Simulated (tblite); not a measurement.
Geometry relaxation, with input and output: C5H9NOSi (part 1 of 4)

C5H9NOSi, computed with GFN2-xTB geometry optimisation, gas phase (tblite 0.8.0).

It belongs to a series of runs on one base structure; here: H on Si replaced by ethynyl.

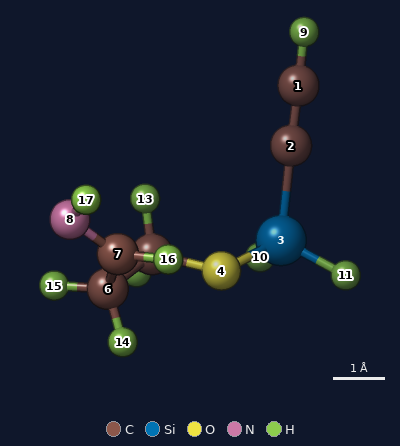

*The starting structure (ball-and-stick view, seen at an oblique angle; atoms are numbered from 1 in the order of the input).*

**Input file**
```
{"job": {"kind": "relax", "xc": "GFN2-xTB", "basis": "xTB"}, "charge": 0, "multiplicity": 1}
C      2.861900     2.014300    -1.060200
C      2.592800     0.952800    -0.584300
Si     2.198100    -0.718600     0.183400
O      0.615700    -0.786400     0.724200
C     -0.441500    -0.789200    -0.219300
C     -1.773700    -0.886800     0.507100
C     -2.056700     0.421000     1.191300
N     -3.020200     1.181800     0.811000
H      3.084700     2.963100    -1.487600
H      2.372500    -1.787400    -0.823700
H      3.093600    -0.993500     1.317100
H     -0.344200    -1.659700    -0.887800
H     -0.411100     0.130600    -0.819700
H     -1.730000    -1.666500     1.275000
H     -2.579400    -1.100400    -0.193100
H     -1.408800     0.712900     2.048300
H     -3.060700     2.023900     1.395200
```

The first line tells a small driver script what to run in tblite; the rest is the geometry in Å.

Hardware: 1 CPU thread, shared host.

Launch command:
```bash
OMP_NUM_THREADS=1 python <driver script> task.json out
```

**Output**
```
step      E/eV     max force
  0    -651.39633    2.003
  1    -651.40816    3.581
  2    -651.48591    1.029
  3    -651.49485    1.325
  4    -651.51581    0.366
  5    -651.53169    0.360
  6    -651.54350    0.470
  7    -651.55372    0.328
  8    -651.56229    0.233
  9    -651.56988    0.317
 10    -651.57443    0.269
 11    -651.57770    0.130
 12    -651.58085    0.151
 13    -651.58453    0.246
 14    -651.58818    0.253
 15    -651.59096    0.141
 16    -651.59283    0.099
 17    -651.59430    0.102
 18    -651.59571    0.114
 19    -651.59719    0.095
 20    -651.59883    0.110
 21    -651.60069    0.122
 22    -651.60277    0.138
 23    -651.60495    0.118
 24    -651.60701    0.122
 25    -651.60874    0.103
 26    -651.61007    0.107
 27    -651.61115    0.084
 28    -651.61208    0.077
 29    -651.61283    0.056
 30    -651.61336    0.062
 31    -651.61372    0.049
 32    -651.61401    0.044
 33    -651.61434    0.053
 34    -651.61472    0.084
 35    -651.61518    0.090
 36    -651.61568    0.068
 37    -651.61619    0.049
 38    -651.61669    0.056
 39    -651.61722    0.065
 40    -651.61782    0.068
 41    -651.61847    0.058
 42    -651.61907    0.070
 43    -651.61959    0.057
 44    -651.62007    0.053
 45    -651.62051    0.052
 46    -651.62089    0.041
 47    -651.62114    0.036
 48    -651.62129    0.038
 49    -651.62144    0.046
 50    -651.62170    0.053
 51    -651.62204    0.053
 52    -651.62243    0.044
 53    -651.62279    0.057
 54    -651.62317    0.072
 55    -651.62360    0.083
 56    -651.62414    0.083
 57    -651.62481    0.061
 58    -651.62549    0.093
 59    -651.62590    0.078
 60    -651.62631    0.067
 61    -651.62657    0.032
 62    -651.62673    0.033
 63    -651.62687    0.045
 64    -651.62699    0.032
 65    -651.62708    0.024
 66    -651.62714    0.021
 67    -651.62719    0.020
 68    -651.62724    0.016
 69    -651.62727    0.013
 70    -651.62731    0.014
 71    -651.62734    0.013
 72    -651.62737    0.014
 73    -651.62741    0.016
 74    -651.62744    0.016
 75    -651.62747    0.014
 76    -651.62749    0.011
 77    -651.62750    0.010
 78    -651.62753    0.013
 79    -651.62756    0.017
 80    -651.62761    0.019
 81    -651.62766    0.017
 82    -651.62769    0.017
 83    -651.62772    0.017
 84    -651.62776    0.015
 85    -651.62780    0.017
 86    -651.62785    0.017
 87    -651.62789    0.013
 88    -651.62792    0.014
 89    -651.62794    0.013
 90    -651.62796    0.010
 91    -651.62799    0.013
 92    -651.62803    0.015
 93    -651.62808    0.020
 94    -651.62815    0.026
 95    -651.62825    0.030
 96    -651.62835    0.027
 97    -651.62842    0.022
 98    -651.62846    0.021
 99    -651.62851    0.024
100    -651.62858    0.027
101    -651.62868    0.026
102    -651.62877    0.020
103    -651.62882    0.017
104    -651.62884    0.045
105    -651.62888    0.042
106    -651.62892    0.019
107    -651.62898    0.021
108    -651.62900    0.019
109    -651.62901    0.011
110    -651.62903    0.011
111    -651.62904    0.009
```

**Trajectory as extended XYZ (Å, eV, eV/Å), 47 of the 112 frames kept, from step=0 to step=111**
```
17
Properties=species:S:1:pos:R:3:forces:R:3 step=0 energy=-651.39633
C     2.8619    2.0143   -1.0602    0.2360   1.1590  -0.5260
C     2.5928    0.9528   -0.5843   -0.3510  -1.3420   0.5920
Si    2.1981   -0.7186    0.1834   -0.3650   0.0450   0.1480
O     0.6157   -0.7864    0.7242    0.8400   0.0930  -0.8230
C    -0.4415   -0.7892   -0.2193    0.2790  -0.2090   0.2290
C    -1.7737   -0.8868    0.5071   -0.2950   0.5720   0.5680
C    -2.0567    0.4210    1.1913   -1.2740   1.0480  -0.1590
N    -3.0202    1.1818    0.8110    1.5560  -0.9420   0.8390
H     3.0847    2.9631   -1.4876   -0.0690  -0.3670   0.1670
H     2.3725   -1.7874   -0.8237   -0.0380   0.2210  -0.0180
H     3.0936   -0.9935    1.3171   -0.4270   0.1740  -0.0190
H    -0.3442   -1.6597   -0.8878    0.1000   0.1790   0.0480
H    -0.4111    0.1306   -0.8197    0.0110  -0.1440   0.0170
H    -1.7300   -1.6665    1.2750    0.0870   0.0040  -0.1560
H    -2.5794   -1.1004   -0.1931    0.0330   0.0210  -0.0530
H    -1.4088    0.7129    2.0483   -0.0790  -0.4340  -0.5040
H    -3.0607    2.0239    1.3952   -0.2440  -0.0780  -0.3480
17
Properties=species:S:1:pos:R:3:forces:R:3 step=2 energy=-651.48591
C     2.8601    2.0126   -1.0596    0.1030   0.6030  -0.2760
C     2.5909    0.9465   -0.5818   -0.1960  -0.7650   0.3330
Si    2.1906   -0.7195    0.1869    0.2000   0.0620  -0.1550
O     0.6349   -0.7842    0.7044    0.1790   0.0280  -0.3520
C    -0.4359   -0.7929   -0.2132   -0.0480   0.1010   0.1410
C    -1.7804   -0.8730    0.5198   -0.0050   0.1400   0.0880
C    -2.0708    0.4330    1.1944    0.7040  -0.5730   0.4840
N    -2.9988    1.1725    0.8256   -0.6370   0.5250  -0.1900
H     3.0842    2.9591   -1.4858   -0.0570  -0.3010   0.1360
H     2.3716   -1.7817   -0.8243   -0.0060   0.1820  -0.0430
H     3.0825   -0.9890    1.3169   -0.3700   0.1440   0.0670
H    -0.3418   -1.6555   -0.8866    0.0350   0.0660   0.0460
H    -0.4108    0.1266   -0.8191    0.0080  -0.1650   0.0390
H    -1.7280   -1.6660    1.2714    0.0220   0.0560  -0.0460
H    -2.5780   -1.0997   -0.1940    0.1290   0.0850   0.0590
H    -1.4102    0.7018    2.0361    0.1510  -0.2900  -0.1360
H    -3.0671    2.0214    1.3857   -0.2140   0.1030  -0.1950
17
Properties=species:S:1:pos:R:3:forces:R:3 step=5 energy=-651.53169
C     2.8554    2.0069   -1.0575   -0.0030   0.0910  -0.0490
C     2.5886    0.9368   -0.5785   -0.0050  -0.1480   0.0380
Si    2.2004   -0.7192    0.1781    0.0730  -0.0200  -0.1140
O     0.6492   -0.7819    0.6818    0.0160   0.0160   0.0260
C    -0.4362   -0.7902   -0.2066    0.0050   0.0110  -0.0500
C    -1.7796   -0.8659    0.5275    0.0680  -0.0390  -0.0160
C    -2.0698    0.4296    1.2069    0.2450  -0.1790   0.1340
N    -3.0002    1.1729    0.8287   -0.2800   0.2240  -0.0260
H     3.0822    2.9469   -1.4803   -0.0230  -0.0880   0.0430
H     2.3721   -1.7701   -0.8293    0.0690   0.0250  -0.1730
H     3.0564   -0.9789    1.3239   -0.2220   0.0870   0.1950
H    -0.3403   -1.6501   -0.8826   -0.0470  -0.0050   0.0320
H    -0.4109    0.1180   -0.8180   -0.0300   0.0430  -0.0560
H    -1.7260   -1.6638    1.2687    0.0130  -0.0260   0.0570
H    -2.5699   -1.0929   -0.1906    0.0570   0.0790   0.0140
H    -1.3963    0.6829    2.0309    0.1890  -0.1060   0.0870
H    -3.0821    2.0309    1.3735   -0.1270   0.0360  -0.1430
17
Properties=species:S:1:pos:R:3:forces:R:3 step=7 energy=-651.55372
C     2.8489    1.9986   -1.0548    0.0200   0.0750  -0.0450
C     2.5890    0.9278   -0.5775    0.0580  -0.0240  -0.0390
Si    2.2121   -0.7220    0.1644   -0.1040  -0.1220   0.0650
O     0.6623   -0.7788    0.6649   -0.0760   0.0000   0.1570
C    -0.4348   -0.7876   -0.2047    0.0560   0.0210  -0.0660
C    -1.7741   -0.8631    0.5339    0.0140   0.0010   0.0010
C    -2.0706    0.4297    1.2187    0.3040  -0.0940   0.0810
N    -3.0022    1.1713    0.8352   -0.1350   0.1120   0.0260
H     3.0794    2.9333   -1.4738    0.0030   0.1030  -0.0360
H     2.3780   -1.7593   -0.8466    0.1270  -0.0900  -0.2360
H     3.0188   -0.9643    1.3438   -0.1200   0.0360   0.2060
H    -0.3425   -1.6464   -0.8774   -0.0690  -0.0990  -0.0360
H    -0.4132    0.1144   -0.8213   -0.0430   0.1300  -0.0830
H    -1.7232   -1.6642    1.2703    0.0160  -0.0470   0.0740
H    -2.5598   -1.0817   -0.1872   -0.0270   0.0200  -0.0430
H    -1.3717    0.6607    2.0333    0.0020   0.0450   0.0510
H    -3.1033    2.0435    1.3555   -0.0280  -0.0690  -0.0770
17
Properties=species:S:1:pos:R:3:forces:R:3 step=10 energy=-651.57443
C     2.8447    1.9956   -1.0559    0.0160  -0.0490   0.0060
C     2.5972    0.9183   -0.5826    0.0640   0.0150  -0.0560
Si    2.2137   -0.7384    0.1580   -0.0370  -0.0170   0.0290
O     0.6635   -0.7767    0.6640   -0.0510  -0.0310  -0.0730
C    -0.4306   -0.7829   -0.2101   -0.0690  -0.0160   0.0030
C    -1.7666   -0.8619    0.5394   -0.0140   0.0240   0.0030
C    -2.0551    0.4318    1.2307   -0.0590   0.0750  -0.0450
N    -3.0010    1.1641    0.8473    0.1950  -0.1850   0.0180
H     3.0767    2.9329   -1.4719   -0.0200   0.0540  -0.0130
H     2.3987   -1.7569   -0.8871    0.0780   0.0440   0.0210
H     2.9673   -0.9466    1.3850   -0.1120  -0.0080   0.0340
H    -0.3520   -1.6522   -0.8760   -0.0090   0.0230  -0.0150
H    -0.4194    0.1228   -0.8319    0.0120  -0.0480   0.0340
H    -1.7182   -1.6677    1.2775    0.0250   0.0490  -0.0620
H    -2.5528   -1.0685   -0.1870   -0.0210  -0.0010   0.0370
H    -1.3480    0.6484    2.0431   -0.0620   0.1490   0.0110
H    -3.1251    2.0499    1.3341    0.0650  -0.0780   0.0680
17
Properties=species:S:1:pos:R:3:forces:R:3 step=12 energy=-651.58085
C     2.8465    1.9959   -1.0579    0.0240  -0.0010  -0.0130
C     2.6043    0.9152   -0.5877    0.0220  -0.0490  -0.0060
Si    2.2091   -0.7443    0.1600    0.0380   0.0980  -0.0610
O     0.6575   -0.7790    0.6630    0.0290  -0.0390  -0.1070
C    -0.4340   -0.7832   -0.2130   -0.0360  -0.0310  -0.0130
C    -1.7657   -0.8604    0.5398    0.0160  -0.0060  -0.0110
C    -2.0462    0.4324    1.2322    0.0140  -0.0470   0.0300
N    -2.9938    1.1558    0.8496   -0.0630   0.0510  -0.0770
H     3.0746    2.9387   -1.4731   -0.0420  -0.0760   0.0390
H     2.4112   -1.7553   -0.8970    0.0410   0.0900   0.1140
H     2.9480   -0.9439    1.3992   -0.1170  -0.0150  -0.0080
H    -0.3562   -1.6537   -0.8779   -0.0100   0.0420  -0.0220
H    -0.4206    0.1238   -0.8331    0.0090  -0.0610   0.0260
H    -1.7152   -1.6658    1.2760    0.0240   0.0080  -0.0320
H    -2.5542   -1.0660   -0.1850   -0.0280   0.0190   0.0600
H    -1.3486    0.6597    2.0475    0.0200   0.0910   0.0230
H    -3.1237    2.0423    1.3341    0.0590  -0.0730   0.0590
17
Properties=species:S:1:pos:R:3:forces:R:3 step=14 energy=-651.58818
C     2.8495    1.9929   -1.0602    0.0190   0.0260  -0.0200
C     2.6153    0.9086   -0.5951   -0.0070  -0.0370   0.0240
Si    2.2071   -0.7445    0.1577    0.0600   0.0990  -0.0310
O     0.6546   -0.7848    0.6506    0.0710  -0.0360  -0.0200
C    -0.4401   -0.7856   -0.2170    0.0630  -0.0200  -0.0530
C    -1.7635   -0.8581    0.5411    0.0290  -0.0310   0.0120
C    -2.0369    0.4321    1.2368    0.0410  -0.0570   0.0380
N    -2.9868    1.1465    0.8481   -0.1790   0.1690  -0.0580
H     3.0685    2.9394   -1.4714   -0.0260  -0.0740   0.0280
H     2.4305   -1.7451   -0.9012    0.0350   0.0390   0.0990
H     2.9110   -0.9405    1.4170   -0.0760  -0.0160  -0.0210
H    -0.3623   -1.6524   -0.8824   -0.0370  -0.0330  -0.0770
H    -0.4216    0.1200   -0.8331   -0.0200   0.0300  -0.0510
H    -1.7090   -1.6635    1.2719    0.0190  -0.0820   0.0550
H    -2.5577   -1.0603   -0.1773   -0.0470   0.0320   0.0500
H    -1.3464    0.6784    2.0535    0.0380  -0.0040  -0.0130
H    -3.1192    2.0288    1.3377    0.0170  -0.0040   0.0370
17
Properties=species:S:1:pos:R:3:forces:R:3 step=17 energy=-651.59430
C     2.8523    1.9888   -1.0621    0.0020   0.0020   0.0000
C     2.6247    0.9028   -0.6000    0.0040   0.0540   0.0120
Si    2.2119   -0.7382    0.1541   -0.0060  -0.0410   0.0470
O     0.6592   -0.7930    0.6354   -0.0270  -0.0190  -0.0220
C    -0.4395   -0.7887   -0.2252   -0.0130  -0.0010  -0.0330
C    -1.7586   -0.8587    0.5454    0.0000  -0.0110   0.0170
C    -2.0335    0.4330    1.2409   -0.0460   0.0390  -0.0490
N    -2.9878    1.1456    0.8467    0.0550  -0.0350   0.0780
H     3.0616    2.9350   -1.4683    0.0170   0.0620  -0.0400
H     2.4521   -1.7332   -0.8973    0.0610  -0.0500   0.0190
H     2.8693   -0.9378    1.4326    0.0250  -0.0140   0.0410
H    -0.3715   -1.6546   -0.8942   -0.0270  -0.0140  -0.0530
H    -0.4249    0.1192   -0.8391   -0.0140   0.0100  -0.0400
H    -1.7013   -1.6692    1.2735    0.0190  -0.0120   0.0170
H    -2.5637   -1.0515   -0.1646   -0.0050  -0.0070   0.0420
H    -1.3402    0.6902    2.0550   -0.0270  -0.0370  -0.0630
H    -3.1170    2.0224    1.3439   -0.0170   0.0740   0.0280
17
Properties=species:S:1:pos:R:3:forces:R:3 step=19 energy=-651.59719
C     2.8547    1.9896   -1.0642   -0.0020   0.0220  -0.0020
C     2.6288    0.9041   -0.6001   -0.0060   0.0340   0.0300
Si    2.2140   -0.7370    0.1567   -0.0100  -0.0330   0.0040
O     0.6588   -0.7993    0.6280   -0.0480  -0.0080  -0.0820
C    -0.4396   -0.7909   -0.2333   -0.0920  -0.0050  -0.0030
C    -1.7561   -0.8610    0.5482   -0.0270   0.0210  -0.0220
C    -2.0331    0.4342    1.2391   -0.0090   0.0080  -0.0080
N    -2.9891    1.1476    0.8511    0.0320  -0.0330   0.0540
H     3.0598    2.9377   -1.4704    0.0170   0.0290  -0.0310
H     2.4678   -1.7328   -0.8912    0.0590  -0.0440   0.0210
H     2.8542   -0.9390    1.4421    0.0500  -0.0060   0.0590
H    -0.3789   -1.6577   -0.9061   -0.0100   0.0540   0.0050
H    -0.4279    0.1208   -0.8464   -0.0030  -0.0620   0.0120
H    -1.6960   -1.6742    1.2770    0.0230   0.0770  -0.0370
H    -2.5684   -1.0485   -0.1547    0.0040  -0.0540   0.0130
H    -1.3401    0.6933    2.0501    0.0230  -0.0240  -0.0160
H    -3.1159    2.0250    1.3506    0.0000   0.0250   0.0040
17
Properties=species:S:1:pos:R:3:forces:R:3 step=22 energy=-651.60277
C     2.8593    1.9947   -1.0684   -0.0160   0.0070   0.0160
C     2.6356    0.9116   -0.5946   -0.0250  -0.0180   0.0530
Si    2.2173   -0.7371    0.1631    0.0200   0.0430  -0.0200
O     0.6529   -0.8136    0.6005    0.0270   0.0010  -0.0100
C    -0.4521   -0.7960   -0.2505    0.0000   0.0130  -0.0060
C    -1.7568   -0.8613    0.5498   -0.0460   0.0330  -0.0490
C    -2.0309    0.4363    1.2365    0.0560  -0.0200   0.0660
N    -2.9914    1.1505    0.8661   -0.0840   0.0430  -0.0320
H     3.0585    2.9455   -1.4788    0.0030  -0.0770   0.0120
H     2.5095   -1.7383   -0.8731    0.0430   0.0010   0.0410
H     2.8312   -0.9425    1.4673   -0.0010   0.0320  -0.0420
H    -0.3967   -1.6565   -0.9302   -0.0460   0.0030   0.0140
H    -0.4356    0.1155   -0.8599   -0.0360   0.0110  -0.0150
H    -1.6813   -1.6720    1.2788    0.0130   0.0770  -0.0020
H    -2.5801   -1.0529   -0.1343   -0.0550  -0.0880  -0.0730
H    -1.3342    0.6969    2.0391    0.1230  -0.0030   0.0630
H    -3.1119    2.0310    1.3653    0.0250  -0.0590  -0.0160
```

Run time: the GFN2-xTB geometry optimisation behind this (17 atoms in its input) took 2.4 s of wall time on one thread of Intel Xeon at 2.5 GHz, with a peak memory of 0.18 GiB. The machine was shared with other jobs.
